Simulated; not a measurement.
# Pt(111) / 4.5 Å / 7 layers Ag(111) / 5.5 Å / Pt(111) under bias, part 2 of 2

How does Pt(111) / 4.5 Å / 7 layers Ag(111) / 5.5 Å / Pt(111) conduct as the bias rises, and where does the voltage fall?

unnamed code; plane-wave DFT, PBE, PAW files; density and current solved under bias between two reservoirs (Landauer), atoms on ideal sites.

So far. Step 2 (With a voltage probe of 25 meV): The biased cycles converged, and the potential of a lead differs from one period to the next by at most 27 meV, within some hundredths of an eV as wanted.

## 3. Coherent transport alone

The probe is taken away, which leaves coherent transport: elastic scattering and the film's resonances stay, the loss of phase and energy in the film goes, and states bound in the film are filled by rule, by the side they lie on.

The input, input.yaml:

```yaml
crystal:
  lattice:
    - [2.7731313745, 0.0, 0.0]
    - [-1.3865656872, 2.4016022183, 0.0]
    - [0.0, 0.0, 84.6516743924]
  atoms:
    - { symbol: Pt, position: [0.0, 0.0, 0.0826918079] }
    - { symbol: Pt, position: [0.3333333333, 0.6666666667, 0.1094396815] }
    - { symbol: Pt, position: [0.6666666667, 0.3333333333, 0.1361875551] }
    - { symbol: Pt, position: [0.0, 0.0, 0.1629354287] }
    - { symbol: Pt, position: [0.3333333333, 0.6666666667, 0.1896833023] }
    - { symbol: Pt, position: [0.6666666667, 0.3333333333, 0.2164311759] }
    - { symbol: Pt, position: [0.0, 0.0, 0.2431790495] }
    - { symbol: Pt, position: [0.3333333333, 0.6666666667, 0.2699269231] }
    - { symbol: Pt, position: [0.6666666667, 0.3333333333, 0.2966747966] }
    - { symbol: Pt, position: [0.0, 0.0, 0.3234226702] }
    - { symbol: Pt, position: [0.3333333333, 0.6666666667, 0.3501705438] }
    - { symbol: Ag, position: [0.6666666667, 0.3333333333, 0.4033295632] }
    - { symbol: Ag, position: [0.0, 0.0, 0.4335841896] }
    - { symbol: Ag, position: [0.3333333333, 0.6666666667, 0.4638388159] }
    - { symbol: Ag, position: [0.6666666667, 0.3333333333, 0.4940934423] }
    - { symbol: Ag, position: [0.0, 0.0, 0.5243480687] }
    - { symbol: Ag, position: [0.3333333333, 0.6666666667, 0.554602695] }
    - { symbol: Ag, position: [0.6666666667, 0.3333333333, 0.5848573214] }
    - { symbol: Pt, position: [0.0, 0.0, 0.6498294562] }
    - { symbol: Pt, position: [0.3333333333, 0.6666666667, 0.6765773298] }
    - { symbol: Pt, position: [0.6666666667, 0.3333333333, 0.7033252034] }
    - { symbol: Pt, position: [0.0, 0.0, 0.7300730769] }
    - { symbol: Pt, position: [0.3333333333, 0.6666666667, 0.7568209505] }
    - { symbol: Pt, position: [0.6666666667, 0.3333333333, 0.7835688241] }
    - { symbol: Pt, position: [0.0, 0.0, 0.8103166977] }
    - { symbol: Pt, position: [0.3333333333, 0.6666666667, 0.8370645713] }
    - { symbol: Pt, position: [0.6666666667, 0.3333333333, 0.8638124449] }
    - { symbol: Pt, position: [0.0, 0.0, 0.8905603185] }
    - { symbol: Pt, position: [0.3333333333, 0.6666666667, 0.9173081921] }
kpoints:
  mp_grid: { grid: [8, 8, 1] }
hamiltonian:
  xc: pbe
scf:
  occupations: { method: fermi_dirac, width: 0.1 }
  max_iter: 80
output:
  current_voltage:
    leads: [[4, 5], [22, 23]]
    bias: [0.5]
    kmesh: [16, 16]
    de: 0.036
    electrode_ends: [10, 18]
  write_potential: true
  write_density: true
  volumetric_format: npy
```

On the command line:

```bash
$ dft run input.yaml --threads 4 --pin off --max-ram 15360MiB --backend cpu --events-out ev --progress --plain --runs-dir out
```

Numbers of over 12 decimals in the logs are rounded to 6 here.

The log of the run:

```text
[...]
Crystal: 29 atoms, lattice volume = 563.777 Å³
Basis set: ecut = 420 eV, 11095 PW (Γ)
Bands: 318, of which v1, the nominal top of the filled ones, is band 265 counted from 1 (264 counted from 0)
Symmetry: 6 space group operations
[...]
k-points: 10 of 64 (time reversal used)
[...]
SCF iter   1: F=—  HF=-328637.587048 eV  |F-HF|=—  |Δ(HF+E_count)|=         —  Δρ=2.71e-2  dr2=1.37e3  ethr=1.77e-3  ⟨swp⟩=6.4  Hψ=11896  notcnv=0  defer=116
[...]
SCF iter  11: F=-328636.813623 eV  HF=-328636.813623 eV  |F-HF|=3.19e-8  |Δ(HF+E_count)|=   2.27e-9  Δρ=9.34e-7  dr2=3.23e-8  ethr=1.89e-11  ⟨swp⟩=13.0  Hψ=12937  notcnv=0
SCF 1 converged in 11 iterations: F = -328636.813623 eV  dr2 = 3.23e-8
[...]
bias +0 V, iteration  1: dr2 1.51e-1 eV, mean Fermi level 16.3486 eV
bias +0 V, iteration  2: dr2 4.34e-3 eV, mean Fermi level 16.3464 eV
bias +0 V, iteration  3: dr2 2.49e-3 eV, mean Fermi level 16.3491 eV
bias +0 V, iteration  4: dr2 2.66e-4 eV, mean Fermi level 16.3486 eV
bias +0 V, iteration  5: dr2 6.91e-5 eV, mean Fermi level 16.3492 eV
bias +0 V, iteration  6: dr2 1.12e-5 eV, mean Fermi level 16.3489 eV
bias +0 V, iteration  7: dr2 2.50e-6 eV, mean Fermi level 16.3491 eV
bias +0 V, iteration  8: dr2 3.35e-7 eV, mean Fermi level 16.3489 eV
bias +0 V, iteration  9: dr2 6.68e-8 eV, mean Fermi level 16.3490 eV
bias +0.5 V, iteration  1: dr2 3.73e3 eV, mean Fermi level 16.3542 eV
bias +0.5 V, iteration  2: dr2 8.16e2 eV, mean Fermi level 16.3147 eV
bias +0.5 V, iteration  3: dr2 3.42e-1 eV, mean Fermi level 16.2978 eV
bias +0.5 V, iteration  4: dr2 8.67e-1 eV, mean Fermi level 16.2973 eV
bias +0.5 V, iteration  5: dr2 1.97e-2 eV, mean Fermi level 16.2978 eV
bias +0.5 V, iteration  6: dr2 2.88e-3 eV, mean Fermi level 16.2974 eV
bias +0.5 V, iteration  7: dr2 6.76e-5 eV, mean Fermi level 16.2975 eV
bias +0.5 V, iteration  8: dr2 2.94e-5 eV, mean Fermi level 16.2974 eV
bias +0.5 V, iteration  9: dr2 1.09e-6 eV, mean Fermi level 16.2975 eV
bias +0.5 V, iteration 10: dr2 4.30e-7 eV, mean Fermi level 16.2974 eV
bias +0.5 V, iteration 11: dr2 8.93e-8 eV, mean Fermi level 16.2975 eV
transmission: 189 of 1890 steps passed
transmission: 378 of 1890 steps passed
[...]
transmission: 1920 of 1920 steps passed
[...]
SCF converged after 11 iterations
Free energy (F): -328636.813623 eV
[...]
Internal energy: -328635.409196 eV  (E = F + TS)
E sigma→0 (E₀):  -328636.111410 eV
Entropy (-TS):   -1.404427 eV (-48.429 meV/atom)
Fermi energy:    16.344822 eV
[...]
--- Band table (eV; the first three rows and the last of 10) ---
  k-point 0: bands = [... 261 lower, 15.1222, 15.1222, 15.1227, 15.1227, 15.1338, 15.2353, 15.4325, 15.4325, ... 49 higher]
  k-point 1: bands = [... 261 lower, 15.0001, 15.0003, 15.0130, 15.0289, 15.1859, 15.1862, 15.3277, 15.3413, ... 49 higher]
  k-point 2: bands = [... 261 lower, 15.2590, 15.3778, 15.3848, 15.3924, 15.3926, 15.5550, 15.5551, 15.8379, ... 49 higher]
  k-point 9: bands = [... 261 lower, 19.1238, 19.1845, 19.3542, 19.6207, 19.9662, 20.2707, 20.2710, 20.2733, ... 49 higher]
--- Current–voltage curve ---
[...]
electrodes : end at 29.64 and 55.01 Å
  density    : 334 bands, filled at a thermal energy of 1.000e-1 eV; current at 300 K
[...]
At 0 V the conductance is 1.2184e-6 S, 1.8295e13 S/m².
  At 0.5 V, more electrons lie in bound states, which couple to no lead and are filled by their side, than have moved since 0 V: before a thin film that holds them the field can be low. See output.current_voltage.electrode_ends.
```

It took 7.6 min on 4 threads of Intel Xeon Platinum 8259CL at 2.50GHz (Skylake/Cascade Lake), shared host; peak memory 4.4 GiB; 24 min of CPU time.

Numbers from this step:

```yaml
conductance_at_0_v: 1.83e13 S/m²
conductance_at_0_v_per_cell: 0.01573 G₀
current_at_0p5_v: 7.67e-7 A
voltage_drop_at_0p5_v: 0.4971 V
i_v_at_the_lowest_positive_bias_per_cell: 0.01981 G₀
```

Cell area 6.660 Å². Table of current through one cell, I by bias:

| bias (V) | current through one cell, I (μA) |
| --- | --- |
| 0.000 | 0 |
| 0.500 | 0.767 |

Curves for up to five of the biases; the window between the two Fermi levels is ±V/2. Transmission per spin, zone mean against energy, zero at the mean Fermi level; read off at these points:

| energy (eV) | 0 V | 0.5 V |
| --- | --- | --- |
| -0.540 | - | 0.00419 |
| -0.468 | - | 0.0155 |
| -0.360 | - | 0.0249 |
| -0.288 | 0.0243 | 0.0201 |
| -0.216 | 0.0295 | 0.0125 |
| -0.144 | 0.0398 | 0.0239 |
| -0.108 | 0.0180 | 0.0246 |
| -0.036 | 0.0220 | 0.0207 |
| 0.000 | 0.0186 | 0.0315 |
| 0.036 | 0.00917 | 0.0272 |
| 0.108 | 0.0196 | 0.0158 |
| 0.216 | 0.0299 | 0.0238 |
| 0.288 | 0.0192 | 0.0113 |
| 0.360 | - | 0.0308 |
| 0.468 | - | 0.0248 |
| 0.540 | - | 0.0172 |

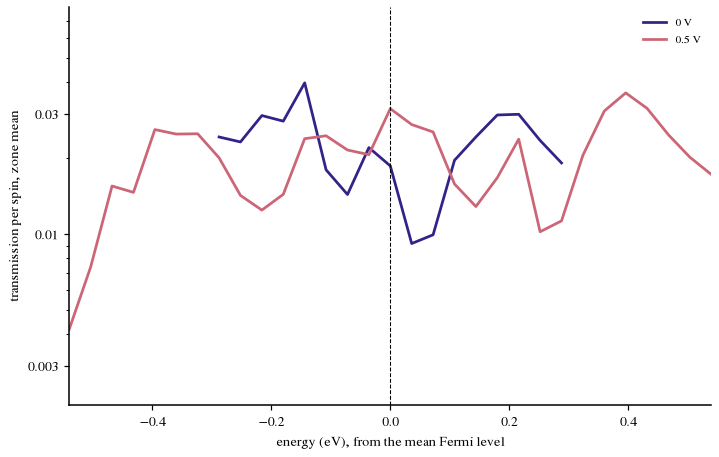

Transmission per spin, zone mean, plotted against energy.

Table of open channels of the leads at 0 V, zone mean by energy, zero at the Fermi level:

| energy (eV) | channels left | channels right |
| --- | --- | --- |
| -0.288 | 1.91 | 1.91 |
| -0.252 | 1.91 | 1.91 |
| -0.216 | 1.86 | 1.91 |
| -0.180 | 2 | 2 |
| -0.144 | 2.05 | 2.05 |
| -0.108 | 1.98 | 1.98 |
| -0.072 | 2 | 2 |
| -0.036 | 1.98 | 1.98 |
| 0.000 | 1.84 | 1.84 |
| 0.036 | 1.82 | 1.82 |
| 0.072 | 1.62 | 1.62 |
| 0.108 | 1.35 | 1.35 |
| 0.144 | 1.30 | 1.30 |
| 0.180 | 1.23 | 1.23 |
| 0.216 | 1.16 | 1.16 |
| 0.252 | 1.09 | 1.07 |
| 0.288 | 1.07 | 1.07 |

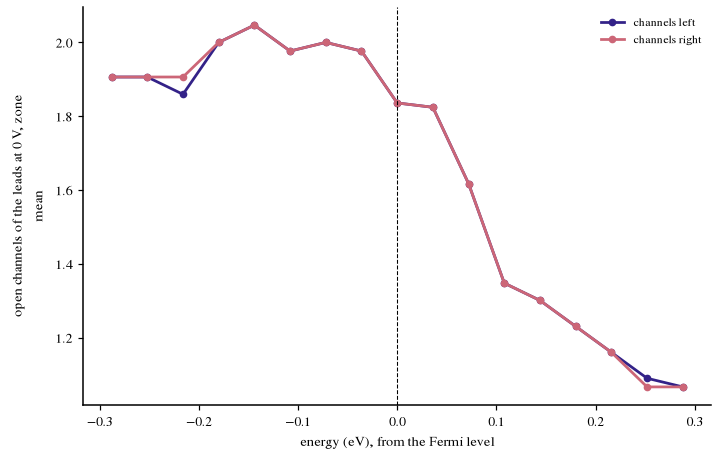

Open channels of the leads at 0 V, zone mean against energy.

The Hartree potential energy less that at 0 V, planar mean, 0.5 V by z:

| z (Å) | Hartree potential energy less that at 0 V, planar mean, 0.5 V (eV) |
| --- | --- |
| 5 | 0.174 |
| 10 | 0.198 |
| 15 | 0.197 |
| 20 | 0.196 |
| 25 | 0.198 |
| 30 | 0.197 |
| 35 | 0.166 |
| 40 | 0.181 |
| 45 | 0.185 |
| 50 | 0.150 |
| 55 | -0.300 |
| 60 | -0.300 |
| 65 | -0.299 |
| 70 | -0.300 |
| 75 | -0.302 |
| 80 | -0.266 |

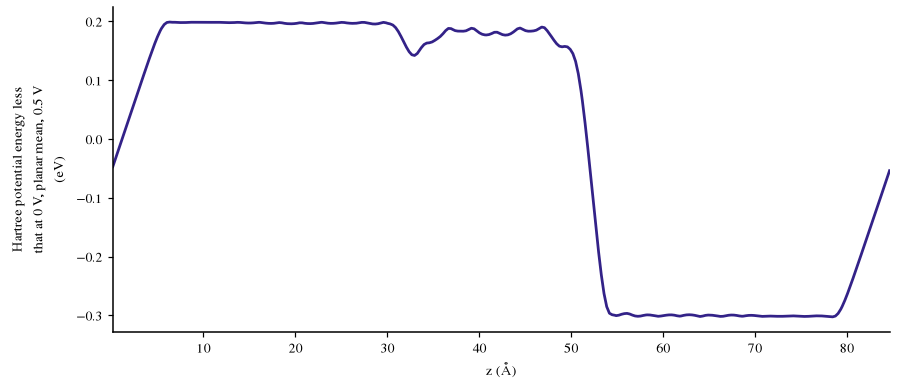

Hartree potential energy less that at 0 V, planar mean, 0.5 V against z.

The conductance at 0 V is 1.8e13 S/m², 3.5 % under the 1.9e13 S/m² of the last finished run.

## 4. Results

| Property | Result |
| --- | --- |
| conductance at 0 V, with the probe | 1.9e13 S/m² |
| current density at 0.5 V, with the probe | 1.16e13 A/m² |
| voltage drop at 0.5 V, with the probe | 0.497 V |

With the voltage probe the junction passes 1.2e13 A/m² at 0.5 V and has a conductance of 1.9e13 S/m² at 0 V. With 0.016 G0 per surface cell the junction is in the tunnelling regime. 99.4 % of the bias falls between the cuts in the two leads at 0.5 V, the rest at the reservoirs. On every other k-point the current with the probe differs by up to 13 % (at 0.5 V), so the mesh isn't converged. On every other k-point the current without the probe differs by up to 17 % (at 0.5 V), so the mesh isn't converged. With the voltage probe the current at 0.5 V is 1.01 times that of coherent transport alone, a difference no larger than the currents' own change on the half mesh. Spin-orbit coupling is left out, which matters for Pt. Ag(111) is compressed by 4.0 % in plane to fit Pt(111), at its own atomic volume.

[Logs are printed without paths, hosts, clocks, repeated set-up lines and the standing remarks that a program may print on its own settings, such as how far it seeks lower states.]

[Hosts, paths, dates, database ids (printed as entryN), source tags and the programs' standing remarks are cut or masked in the printed files.]
